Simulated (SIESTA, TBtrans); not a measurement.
# 5 atomic layers of ZnSe(001), Se-terminated, between Pd(100) leads (relaxed at zero bias, lead layers held): electron transport

A study of how the conductance of 5 atomic layers of ZnSe(001), Se-terminated, between Pd(100) leads (relaxed at zero bias, lead layers held) changes with the level of theory. The current runs along the third cell vector; the first and last atoms are layers of the leads.

Calculated with SIESTA 5.4.2 and TBtrans 5.4.2; PBE, numerical atomic orbitals (DZP), PseudoDojo norm-conserving files converted to PSML; other levels are named step by step, in the first sound run; inputs show where later runs differ.

In doubt: a PseudoDojo file used here is known to give poor structures and forces, which bears on pressures, cells, forces and phonons.

## Step 1: Starting point

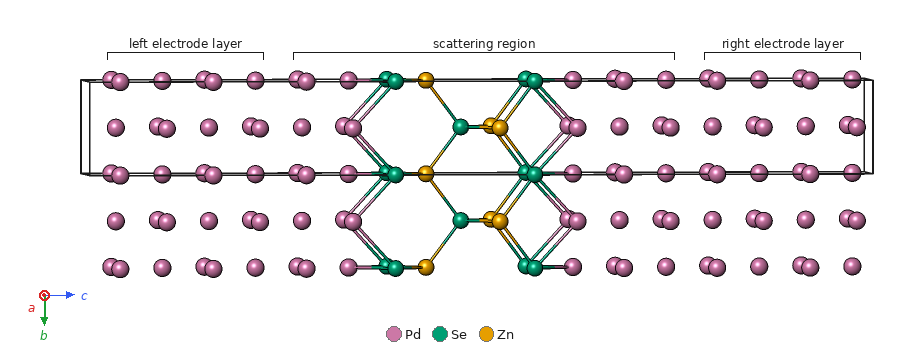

Start, viewed from the side, with the c axis across the page; palladium pink, selenium teal, zinc orange. 1×2×1 cells are drawn. Some periodic images of atoms are drawn too.

The cell holds 31 atoms: 26 Pd, 3 Se and 2 Zn. Cell: a = 3.940 Å, b = 3.940 Å, c = 33.136 Å, α = 90.0°, β = 90.0°, γ = 90.0°. Regions: left electrode layer, 8 atoms (8 Pd); scattering region, 15 atoms (10 Pd, 3 Se and 2 Zn); right electrode layer, 8 atoms (8 Pd). The structure's axis is c.

## Step 2: Relaxing the channel

The cell was put together by a script, and a conductance hangs on how the channel binds, so the channel relaxes first, in a cell of fixed length. The input lists the atoms that are held; the electrode layers are among them, since they must match the electrode run.

The input, RELAX.fdf:

```
SystemLabel RELAX
NumberOfAtoms 31
NumberOfSpecies 3
%block ChemicalSpeciesLabel
  1 46 Pd
  2 34 Se
  3 30 Zn
%endblock ChemicalSpeciesLabel
LatticeConstant 1.0 Ang
%block LatticeVectors
  3.940000 0.000000 0.000000
  0.000000 3.940000 0.000000
  0.000000 0.000000 33.135640
%endblock LatticeVectors
AtomicCoordinatesFormat Ang
%block AtomicCoordinatesAndAtomicSpecies
  0.000000 0.000000 0.985000 1
  1.970000 1.970000 0.985000 1
  1.970000 0.000000 2.955000 1
  0.000000 1.970000 2.955000 1
  0.000000 0.000000 4.925000 1
  1.970000 1.970000 4.925000 1
  1.970000 0.000000 6.895000 1
  0.000000 1.970000 6.895000 1
  0.000000 0.000000 8.865000 1
  1.970000 1.970000 8.865000 1
  1.970000 0.000000 10.835000 1
  0.000000 1.970000 10.835000 1
  0.000000 0.000000 12.637221 2
  1.970000 0.000000 14.110021 3
  1.970000 1.970000 15.582820 2
  0.000000 1.970000 17.055620 3
  0.000000 0.000000 18.528420 2
  1.970000 0.000000 20.330640 1
  0.000000 1.970000 20.330640 1
  0.000000 0.000000 22.300640 1
  1.970000 1.970000 22.300640 1
  1.970000 0.000000 24.270640 1
  0.000000 1.970000 24.270640 1
  0.000000 0.000000 26.240640 1
  1.970000 1.970000 26.240640 1
  1.970000 0.000000 28.210640 1
  0.000000 1.970000 28.210640 1
  0.000000 0.000000 30.180640 1
  1.970000 1.970000 30.180640 1
  1.970000 0.000000 32.150640 1
  0.000000 1.970000 32.150640 1
%endblock AtomicCoordinatesAndAtomicSpecies
XC.Functional GGA
XC.Authors PBE
PAO.BasisSize DZP
PAO.EnergyShift 0.01 Ry
PAO.SplitNorm 0.15
Mesh.Cutoff 200 Ry
ElectronicTemperature 1200 K
Spin non-polarized
MaxSCFIterations 100
SCF.MustConverge false
SCF.DM.Tolerance 0.001
SCF.H.Tolerance 0.01 eV
SCF.Mixer.Method Pulay
SCF.Mixer.Weight 0.1
SCF.Mixer.History 8
WriteMullikenPop 1
%block kgrid.MonkhorstPack
  4 0 0 0.0
  0 4 0 0.0
  0 0 1 0.0
%endblock kgrid.MonkhorstPack
Diag.ParallelOverK true
MD.TypeOfRun Broyden
MD.Steps 14
MD.MaxForceTol 0.1 eV/Ang
MD.MaxDispl 0.15 Ang
Geometry.Must.Converge false
WriteForces true
WriteMDXmol true
%block Geometry.Constraints
  atom [1 -- 8]
  atom [24 -- 31]
%endblock Geometry.Constraints
```

The run is started by

```console
> OMP_NUM_THREADS=1 mpirun -n 4 siesta RELAX.fdf > relax.out
```

The log of the run:

```text
[set-up: chosen lines alone; mixer, timer, moment and ruler lines and repeats of a warning are left out throughout]
                           *  WELCOME TO SIESTA  *
reinit: Reading from file RELAX.fdf
reinit: System Label: RELAX
Semicore shell(s) with  8 electrons included in the valence for Pd
Semicore shell(s) with 10 electrons included in the valence for Se
Semicore shell(s) with  8 electrons included in the valence for Zn
%block PAO.Basis                 # Define Basis set
# WARNING: This information might be incomplete!
Pd                    5                    # Species label, number of l-shells
 n=4   0   1                         # n, l, Nzeta
   2.568
   1.000
 n=5   0   2                         # n, l, Nzeta
   7.504      5.540
   1.000      1.000
 n=4   1   1                         # n, l, Nzeta
   2.914
   1.000
 n=5   1   1                         # n, l, Nzeta
   7.504
   1.000
 n=4   2   2                         # n, l, Nzeta
   4.908      3.224
   1.000      1.000
Se                    4                    # Species label, number of l-shells
 n=4   0   2                         # n, l, Nzeta
   4.566      3.195
   1.000      1.000
 n=4   1   2                         # n, l, Nzeta
   5.831      4.139
   1.000      1.000
 n=3   2   1                         # n, l, Nzeta
   2.360
   1.000
 n=4   2   1                         # n, l, Nzeta
   5.831
   1.000
Zn                    5                    # Species label, number of l-shells
 n=3   0   1                         # n, l, Nzeta
   2.063
   1.000
 n=4   0   2                         # n, l, Nzeta
   5.524      3.917
   1.000      1.000
 n=3   1   1                         # n, l, Nzeta
   2.281
   1.000
 n=4   1   1                         # n, l, Nzeta
   5.524
   1.000
 n=3   2   2                         # n, l, Nzeta
   3.525      2.132
   1.000      1.000
%endblock PAO.Basis
siesta: System type = bulk
initatomlists: Number of atoms, orbitals, and projectors:     31   586   558
redata: Spin configuration                          = none
redata: Mesh Cutoff                                 =   200.0000 Ry
redata: Max. number of SCF Iter                     =      100
Total number of electrons:   556.000000
siesta: k-grid: Number of k-points = 11
  [ 1 -- 8 ]
  [ 24 -- 31 ]
                        Begin Broyden opt. move =      0
Attempting to read DM from file... Failed...
InitMesh: MESH = 36 x 36 x 288 = 373248
InitMesh: Mesh cutoff (required, used) =   200.000   208.784 Ry
[...]
iscf     Eharris(eV)        E_KS(eV)     FreeEng(eV)     dDmax    Ef(eV) dHmax(eV)
   scf:    1   -90944.581646  -108429.247907  -108429.477359  1.948299 -3.408376754.471628
   scf:    2  1459509.129867   373334.457187   373333.813890270.251890  5.595931**********
   scf:    3  -116943.275909  -101630.265496  -101631.011051266.720388  0.054016572.995629
   scf:    4   -94981.222328  -109547.586870  -109548.510595  6.899198 -2.788911635.534392
   scf:    5  -117232.685393  -116045.110243  -116046.247151  1.328392 -3.437211177.304597
   scf:    6  -112710.319597  -116086.524227  -116087.755129  1.478778 -4.080876198.882916
   scf:    7  -110866.659047  -115713.361293  -115714.776039  0.671885 -3.776216255.199886
   scf:    8  -110692.489870  -113689.365656  -113690.520172  0.868577 -3.388681405.199964
   scf:    9  -117808.115215  -116584.422825  -116585.980183  1.441229 -3.964179133.450988
   scf:   10  -116322.570586  -116851.226715  -116852.576095  0.379034 -4.317833 71.295097
   scf:   11  -116660.410268  -116855.312001  -116856.757988  0.119654 -4.129863 75.819583
   scf:   12  -116802.619796  -116829.875523  -116831.285163  0.020612 -4.097333 75.397691
[... 94 or more further cycles, with the geometry moves between them ...]
   scf:    9  -117098.989196  -117096.486762  -117098.120479  0.008517 -4.755012  8.110569
   scf:   10  -117098.516837  -117097.811364  -117099.444173  0.006610 -4.758202  2.813810
   scf:   11  -117097.958199  -117098.011078  -117099.643246  0.004631 -4.759633  0.394130
   scf:   12  -117098.016287  -117098.015428  -117099.647799  0.000858 -4.759541  0.233896
   scf:   13  -117098.016774  -117098.016385  -117099.648759  0.001030 -4.760032  0.086490
   scf:   14  -117098.016152  -117098.016314  -117099.648844  0.000358 -4.759969  0.063132
   scf:   15  -117098.015727  -117098.016139  -117099.648747  0.000234 -4.759887  0.097046
   scf:   16  -117098.016268  -117098.016309  -117099.648917  0.000139 -4.759939  0.036348
   scf:   17  -117098.016248  -117098.016296  -117099.648939  0.000100 -4.759951  0.017866
   scf:   18  -117098.016260  -117098.016290  -117099.648934  0.000069 -4.759940  0.024321
   scf:   19  -117098.016236  -117098.016268  -117099.648947  0.000116 -4.759956  0.013992
   scf:   20  -117098.016196  -117098.016235  -117099.648954  0.000070 -4.759954  0.007333
SCF Convergence by DM+H criterion
max |DM_out - DM_in|         :     0.0000703174
max |H_out - H_in|      (eV) :     0.0073329453
SCF cycle converged after 20 iterations
[...]
siesta: E_KS(eV) =          -117098.0162
[...]
Max    0.087070    constrained
[...]
outcoor: Relaxed atomic coordinates (Ang):
[...]
siesta: Final energy (eV):
siesta:  Band Struct. =  -18653.448152
siesta:       Kinetic =   43584.785005
siesta:       Hartree =   50033.288896
siesta:         Edftu =       0.000000
siesta:       Eso     =       0.000000
siesta:    Ext. field =       0.000000
siesta:         Exch. =  -17148.724434
siesta:         Corr. =   -1014.259710
siesta:     Bulk bias =       0.000000
siesta:   Exch.-corr. =  -18162.984145
siesta:  Ion-electron = -147163.747910
siesta:       Ion-ion =  -45389.358080
siesta:       Ekinion =       0.000000
siesta: D3 dispersion =       0.000000
siesta:         Total = -117098.016235
siesta:         Fermi =      -4.759954
[...]
WARNING: BASIS_ENTHALPY and BASIS_HARRIS_ENTHALPY files are deprecated. They will be removed in future releases.
[...]
Mulliken Atomic Populations:
Atom #   charge [q] valence [e]  Species
     1     0.000320   17.999680  Pd
     2    -0.000835   18.000835  Pd
     3    -0.000537   18.000537  Pd
     4     0.000820   17.999180  Pd
     5     0.002171   17.997829  Pd
     6    -0.000450   18.000450  Pd
     7     0.000431   17.999569  Pd
     8     0.013836   17.986164  Pd
     9    -0.107250   18.107250  Pd
    10    -0.008529   18.008529  Pd
    11    -0.043895   18.043895  Pd
    12    -0.074854   18.074854  Pd
    13    -0.082638   16.082638  Se
    14     0.548462   19.451538  Zn
    15    -0.493873   16.493873  Se
    16     0.548623   19.451377  Zn
    17    -0.082299   16.082299  Se
    18    -0.075398   18.075398  Pd
    19    -0.043565   18.043565  Pd
    20    -0.106925   18.106925  Pd
    21    -0.009343   18.009343  Pd
    22     0.013711   17.986289  Pd
    23     0.000422   17.999578  Pd
    24     0.002298   17.997702  Pd
    25    -0.000358   18.000358  Pd
    26     0.000735   17.999265  Pd
    27    -0.000087   18.000087  Pd
    28     0.000629   17.999371  Pd
    29    -0.000515   18.000515  Pd
    30    -0.000573   18.000573  Pd
    31    -0.000535   18.000535  Pd
--------------------
 Total    -0.000000
[...]
Job completed
Job completed
```

It took 6 min on 4 MPI ranks of Arm Neoverse V2, shared host; peak memory 1.2 GiB.

Step by step:

| step | energy less that of the first step (eV) |
| --- | --- |
| 1 | 0.0000 |
| 2 | -0.0354 |
| 3 | -0.1302 |
| 4 | -0.1286 |

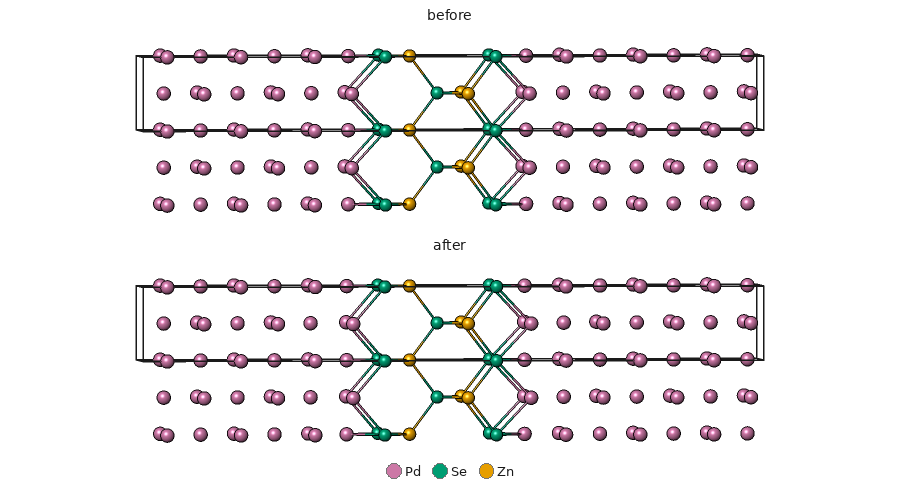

The structure before and after the relaxation, drawn at the same scale.

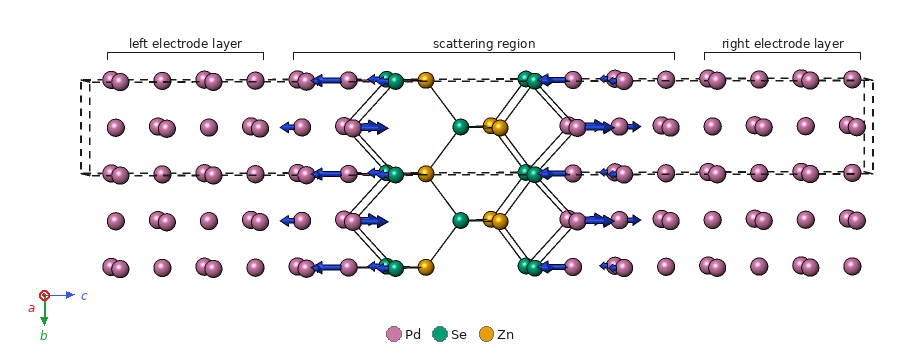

Displacements in the relaxation, exaggerated; the longest in the cell stands for 0.09 Å. 1×2×1 cells are drawn. Some periodic images of atoms are drawn too.

The atoms that moved most (Å):

| atom | dx | dy | dz | length |
| --- | --- | --- | --- | --- |
| Pd11 | 0.000 | 0.000 | -0.085 | 0.085 |
| Pd19 | 0.000 | 0.000 | 0.084 | 0.084 |
| Pd18 | 0.000 | 0.000 | -0.080 | 0.080 |
| Pd12 | 0.000 | 0.000 | 0.079 | 0.079 |
| Pd10 | 0.000 | 0.000 | -0.042 | 0.042 |
| Pd21 | 0.000 | 0.000 | 0.040 | 0.040 |
| Se17 | 0.000 | 0.000 | 0.037 | 0.037 |
| Se13 | 0.000 | 0.000 | -0.036 | 0.036 |

The relaxed structure:

```xyz
31
Lattice="3.9400 0.0000 0.0000 0.0000 3.9400 0.0000 0.0000 0.0000 33.1356" Properties=species:S:1:pos:R:3 pbc="T T T"
Pd    0.0000    0.0000    0.9850
Pd    1.9700    1.9700    0.9850
Pd    1.9700    0.0000    2.9550
Pd    0.0000    1.9700    2.9550
Pd    0.0000    0.0000    4.9250
Pd    1.9700    1.9700    4.9250
Pd    1.9700    0.0000    6.8950
Pd    0.0000    1.9700    6.8950
Pd    0.0000    0.0000    8.8880
Pd    1.9700    1.9700    8.8230
Pd    1.9700    0.0000   10.7500
Pd    0.0000    1.9700   10.9140
Se    0.0000    0.0000   12.6014
Zn    1.9700    0.0000   14.1108
Se    1.9700    1.9700   15.5833
Zn    0.0000    1.9700   17.0550
Se    0.0000    0.0000   18.5651
Pd    1.9700    0.0000   20.2502
Pd    0.0000    1.9700   20.4144
Pd    0.0000    0.0000   22.2768
Pd    1.9700    1.9700   22.3409
Pd    1.9700    0.0000   24.2753
Pd    0.0000    1.9700   24.2683
Pd    0.0000    0.0000   26.2406
Pd    1.9700    1.9700   26.2406
Pd    1.9700    0.0000   28.2106
Pd    0.0000    1.9700   28.2106
Pd    0.0000    0.0000   30.1806
Pd    1.9700    1.9700   30.1806
Pd    1.9700    0.0000   32.1506
Pd    0.0000    1.9700   32.1506
```

This step gave:

```yaml
free_energy: -117099.6490 eV
fermi_energy: -4.760 eV
orbitals: 586
largest_force_component_on_a_free_atom: 0.08707 eV/Å
geometry_steps: 5
```

The path lists 4 of the run's 5 geometries; the energy of the last one is missing from the table. From the first geometry to the last the energy changes by -0.138 eV.

## Step 3: One principal layer of the lead

This step: PBE, numerical atomic orbitals (DZP), PseudoDojo norm-conserving files converted to PSML; periodic bulk run (SIESTA 5.4.2).

System of this step: principal layer of the lead. The cell holds 8 atoms: 8 Pd. Its edges and angles: a = 3.940 Å, b = 3.940 Å, c = 7.880 Å, α = 90.0°, β = 90.0°, γ = 90.0°. The structure's axis is c.

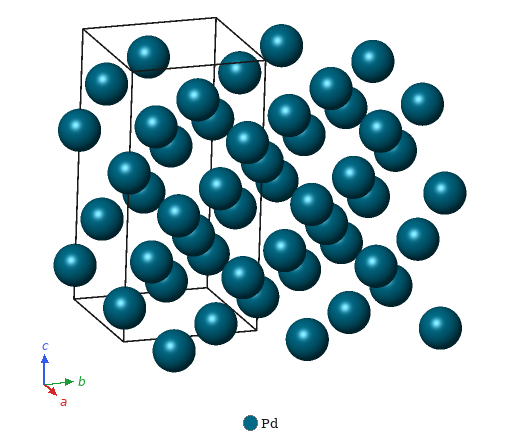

The cell of this step (palladium blue). 2×2×1 cells are drawn. Some periodic images of atoms are drawn too.

The half-infinite leads enter through self-energies, which come from the Hamiltonian of one bulk principal layer. This run also gives the lead's Fermi level, to which the junction is matched.

The input, ELEC.fdf:

```
SystemLabel ELEC
NumberOfAtoms 8
NumberOfSpecies 3
%block ChemicalSpeciesLabel
  1 46 Pd
  2 34 Se
  3 30 Zn
%endblock ChemicalSpeciesLabel
LatticeConstant 1.0 Ang
%block LatticeVectors
  3.940000 0.000000 0.000000
  0.000000 3.940000 0.000000
  0.000000 0.000000 7.880000
%endblock LatticeVectors
AtomicCoordinatesFormat Ang
%block AtomicCoordinatesAndAtomicSpecies
  0.000000 0.000000 0.985000 1
  1.970000 1.970000 0.985000 1
  1.970000 0.000000 2.955000 1
  0.000000 1.970000 2.955000 1
  0.000000 0.000000 4.925000 1
  1.970000 1.970000 4.925000 1
  1.970000 0.000000 6.895000 1
  0.000000 1.970000 6.895000 1
%endblock AtomicCoordinatesAndAtomicSpecies
XC.Functional GGA
XC.Authors PBE
PAO.BasisSize DZP
PAO.EnergyShift 0.01 Ry
PAO.SplitNorm 0.15
Mesh.Cutoff 300 Ry
ElectronicTemperature 300 K
Spin non-polarized
MaxSCFIterations 200
SCF.MustConverge true
SCF.DM.Tolerance 0.0001
SCF.H.Tolerance 0.001 eV
SCF.Mixer.Method Pulay
SCF.Mixer.Weight 0.05
SCF.Mixer.History 10
WriteMullikenPop 1
%block kgrid.MonkhorstPack
  8 0 0 0.0
  0 8 0 0.0
  0 0 12 0.0
%endblock kgrid.MonkhorstPack
Diag.ParallelOverK true
TS.HS.Save true
TS.DE.Save true
```

The run is started by

```console
> OMP_NUM_THREADS=1 mpirun -n 4 siesta ELEC.fdf > periodic.lead.out
```

The log of the run:

```text
[set-up: chosen lines alone; mixer, timer, moment and ruler lines and repeats of a warning are left out throughout]
                           *  WELCOME TO SIESTA  *
reinit: Reading from file ELEC.fdf
reinit: System Label: ELEC
Semicore shell(s) with  8 electrons included in the valence for Pd
Semicore shell(s) with 10 electrons included in the valence for Se
Semicore shell(s) with  8 electrons included in the valence for Zn
%block PAO.Basis                 # Define Basis set
# WARNING: This information might be incomplete!
Pd                    5                    # Species label, number of l-shells
 n=4   0   1                         # n, l, Nzeta
   2.568
   1.000
 n=5   0   2                         # n, l, Nzeta
   7.504      5.540
   1.000      1.000
 n=4   1   1                         # n, l, Nzeta
   2.914
   1.000
 n=5   1   1                         # n, l, Nzeta
   7.504
   1.000
 n=4   2   2                         # n, l, Nzeta
   4.908      3.224
   1.000      1.000
Se                    4                    # Species label, number of l-shells
 n=4   0   2                         # n, l, Nzeta
   4.566      3.195
   1.000      1.000
 n=4   1   2                         # n, l, Nzeta
   5.831      4.139
   1.000      1.000
 n=3   2   1                         # n, l, Nzeta
   2.360
   1.000
 n=4   2   1                         # n, l, Nzeta
   5.831
   1.000
Zn                    5                    # Species label, number of l-shells
 n=3   0   1                         # n, l, Nzeta
   2.063
   1.000
 n=4   0   2                         # n, l, Nzeta
   5.524      3.917
   1.000      1.000
 n=3   1   1                         # n, l, Nzeta
   2.281
   1.000
 n=4   1   1                         # n, l, Nzeta
   5.524
   1.000
 n=3   2   2                         # n, l, Nzeta
   3.525      2.132
   1.000      1.000
%endblock PAO.Basis
siesta: System type = bulk
initatomlists: Number of atoms, orbitals, and projectors:      8   152   144
redata: Spin configuration                          = none
redata: Mesh Cutoff                                 =   300.0000 Ry
redata: Max. number of SCF Iter                     =      200
Total number of electrons:   144.000000
siesta: k-grid: Number of k-points = 424
Attempting to read DM from file... Failed...
InitMesh: MESH = 48 x 48 x 90 = 207360
InitMesh: Mesh cutoff (required, used) =   300.000   360.524 Ry
[...]
iscf     Eharris(eV)        E_KS(eV)     FreeEng(eV)     dDmax    Ef(eV) dHmax(eV)
   scf:    1   -29450.066745   -29485.292289   -29485.331885  0.466571 -4.824968  2.659064
   scf:    2   -29486.029108   -29485.668582   -29485.708199  0.018758 -4.911695  2.321378
   scf:    3   -29487.309479   -29486.851105   -29486.894308  0.125806 -5.512921  0.027051
   scf:    4   -29486.844147   -29486.848242   -29486.892102  0.005801 -5.543916  0.088212
   scf:    5   -29486.850481   -29486.850116   -29486.894755  0.006351 -5.534620  0.002425
   scf:    6   -29486.848281   -29486.849373   -29486.894194  0.002843 -5.549142  0.050518
   scf:    7   -29486.850560   -29486.850156   -29486.894755  0.002949 -5.534422  0.003205
   scf:    8   -29486.850127   -29486.850142   -29486.894756  0.000171 -5.535401  0.000379
mix: Pulay -- inversion failed, > SVD [rank/size] 4 / 7
   scf:    9   -29486.850152   -29486.850147   -29486.894757  0.000037 -5.535517  0.000171
SCF Convergence by DM+H criterion
max |DM_out - DM_in|         :     0.0000367666
max |H_out - H_in|      (eV) :     0.0001705788
SCF cycle converged after 9 iterations
[...]
siesta: E_KS(eV) =           -29486.8501
[...]
Max    0.006461    constrained
[...]
siesta: Final energy (eV):
siesta:  Band Struct. =   -4726.571936
siesta:       Kinetic =    9874.526635
siesta:       Hartree =    5747.681278
siesta:         Edftu =       0.000000
siesta:       Eso     =       0.000000
siesta:    Ext. field =       0.000000
siesta:         Exch. =   -4340.853594
siesta:         Corr. =    -261.008606
siesta:     Bulk bias =       0.000000
siesta:   Exch.-corr. =   -4601.862201
siesta:  Ion-electron =  -22291.705460
siesta:       Ion-ion =  -18215.490399
siesta:       Ekinion =       0.000000
siesta: D3 dispersion =       0.000000
siesta:         Total =  -29486.850147
siesta:         Fermi =      -5.535517
[...]
WARNING: BASIS_ENTHALPY and BASIS_HARRIS_ENTHALPY files are deprecated. They will be removed in future releases.
[...]
Mulliken Atomic Populations:
Atom #   charge [q] valence [e]  Species
     1     0.000000   18.000000  Pd
     2     0.000000   18.000000  Pd
     3     0.000000   18.000000  Pd
     4     0.000000   18.000000  Pd
     5    -0.000000   18.000000  Pd
     6    -0.000000   18.000000  Pd
     7    -0.000000   18.000000  Pd
     8    -0.000000   18.000000  Pd
--------------------
 Total    -0.000000
[...]
Job completed
Job completed
```

Elapsed: 26 s, on 4 MPI ranks; peak memory 0.89 GiB.

This step gave:

| Property | Result |
| --- | --- |
| free energy | -29486.8948 eV |
| Fermi energy | -5.536 eV |
| orbitals | 152 |
| largest coupling past the next principal layer | 0 eV |

SIESTA lists orbital radii in bohr. The longest on the lead's atoms, 7.50 bohr, is 3.97 Å, so two such orbitals overlap up to 7.94 Å; the nearest atoms of layers two apart are 10.05 Å apart. The projectors of the pseudopotentials let the Hamiltonian reach a little farther than the overlap.

The open system couples each principal layer to its neighbours alone. The stored Hamiltonian has no element past the next layer.

[end of part 1 of 3]

[Logs are printed without paths, hosts, clocks, repeated set-up lines and the standing remarks that a program may print on its own settings, such as how far it seeks lower states.]

[Hosts, paths, dates, database ids (printed as entryN), source tags and the programs' standing remarks are cut or masked in the printed files.]

[The hand estimate by Mott's formula is printed only where it lies within 25 % of the full integral.]
